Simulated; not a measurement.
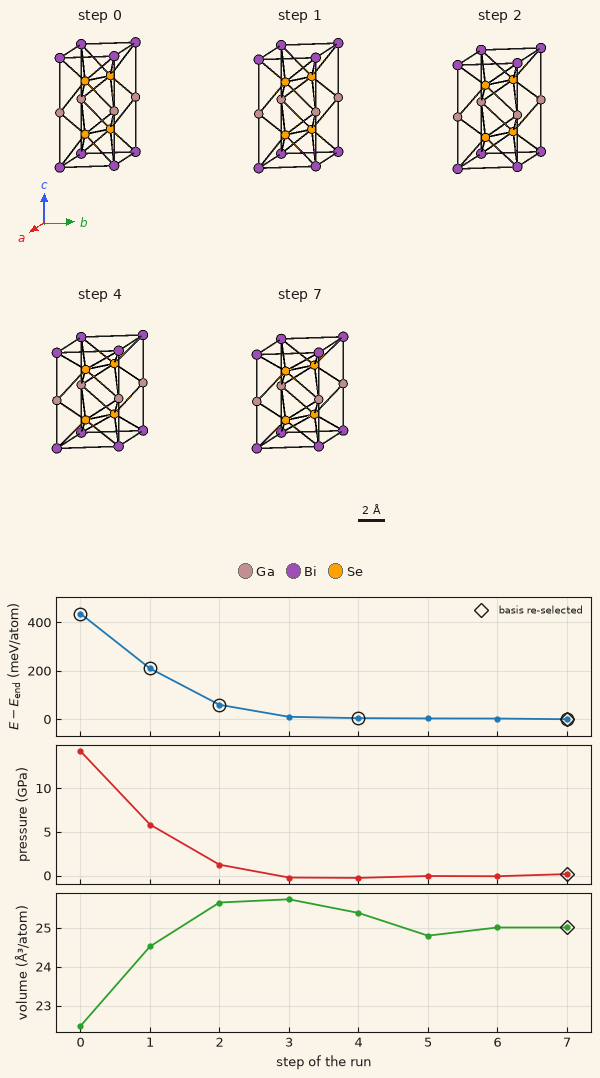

Frames of a relaxation of crystalline GaBiSe4 (a generated structure, set up in P6/mmm) (coarse preliminary run), marked on the history of the run. Style: ball-and-stick. Shown: the cell of the calculation, slightly off an axis.

These are results of DFT PBE, scalar-relativistic, plane waves, PAW, not measurements.

The input:
```yaml
crystal:
  lattice:
    - [4.21528953, 0.0, 0.0]
    - [-2.10764476, 3.65054782, 0.0]
    - [0.0, 0.0, 8.76274627]
  atoms:
    - { symbol: Ga, position: [0.0, 0.0, 0.5] }
    - { symbol: Bi, position: [0.0, 0.0, 0.0] }
    - { symbol: Se, position: [0.33333333, 0.66666667, 0.74326992] }
    - { symbol: Se, position: [0.33333333, 0.66666667, 0.25673008] }
    - { symbol: Se, position: [0.66666667, 0.33333333, 0.74326992] }
    - { symbol: Se, position: [0.66666667, 0.33333333, 0.25673008] }
basis:
  ecutwfc: 420
kpoints:
  mp_grid: { grid: [6, 6, 2] }
hamiltonian:
  xc: pbe
scf:
  occupations: { method: gaussian, width: 0.1 }
  lower_state_search: "off"
output:
  forces: true
  stress: true
  eigenvalues: true
relax:
  adjacent_minimum: "off"
  f_tol: 0.04
  max_steps: 70
  cell: { stress_tol: 0.4 }
```

Command:
```bash
dft run input.yaml --threads 1 --pin off --max-ram 2560MiB --backend cpu --events-out ev --progress --plain --runs-dir out
```

What happens along the run?

After 6 accepted moves (7 points after the start) the energy has fallen by 436 meV per atom. Largest force component: 0.0021 eV/Å at the start, 0.0022 eV/Å at the end. Pressure: 14.25 GPa at the start and 0.17 GPa at the end. The SCF was repeated once at an unchanged geometry on a basis and grid sized afresh for the cell, which shifted the energy by 2.8 meV per atom at most. The largest moves relative to the cell, 0.14 Å, are those of Se3, Se4, Se5 and Se6. Se6 goes along −c. Bi and Ga stay in place. The drawn cell changes as follows: a = b 4.215 → 4.805 Å (+14.0 %), c 8.763 → 7.504 Å (−14.4 %); the volume changes by +11.3 %. Among the contacts that change: Se3–Se5 2.434 → 2.774 Å, Ga1–Se3 3.235 → 3.401 Å, Bi2–Se3 3.314 → 3.299 Å. Bond angles that change, for instance: Bi2–Se6–Bi2 79.0° → 93.5°, Bi2–Se6–Se4 137.3° → 147.2°, Bi2–Se6–Se4 68.5° → 65.1°. The space group stays P6/mmm (No. 191). Energy changes below include the shifts from bases selected anew. From step 0 to 1: volume +9.1 %, energy −226 meV per atom. From step 1 to 2: Se atoms move most (0.07 Å), volume +4.6 %, energy −150 meV per atom. From step 2 to 4: Se atoms move most (0.09 Å), volume −1.0 %, energy −55.1 meV per atom. From step 4 to 7: volume −1.5 %, energy −4.4 meV per atom.

The PBE cell relaxation behind this (6 atoms in its input) took 2.1 min (wall time) on one thread of AMD EPYC (Zen 3), with a peak memory of 0.51 GiB. The host was shared, so the time is rough. The program was a development build.
